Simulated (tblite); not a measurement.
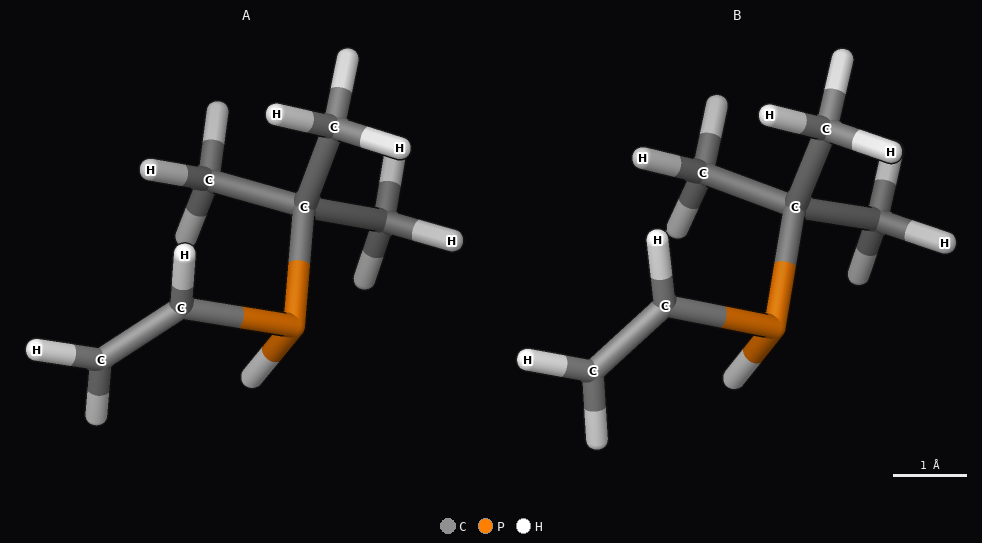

Two geometries of C6H13P, drawn at one scale. One is the start of a relaxation, the other its converged end. Style: stick. Shown from a free direction.

Computed with GFN2-xTB geometry optimisation, gas phase in tblite 0.8.0. 

### Which one is relaxed?

Structure A is the relaxed one. The energy falls by 12.8 kJ/mol in 74 geometry steps. The atom that moves furthest after the best rigid fit is an H atom (0.52 Å). By element the largest moves are H 0.52 Å, C 0.24 Å, P 0.18 Å. Near-neighbour distances that change, for instance: C–C 1.553 → 1.528 Å, C–C 1.344 → 1.324 Å, H–P 1.418 → 1.402 Å, C–P 1.829 → 1.813 Å. Among the angles between lasting bonds that change: P–C–H 121.1° → 114.6°, C–P–H 100.0° → 95.3°, C–C–P 120.3° → 124.7°.

The GFN2-xTB geometry optimisation behind this (20 atoms in its input) took 0.5 s of wall time on one thread of Arm Neoverse V1, with a peak memory of 0.18 GiB. The host was shared with other jobs.
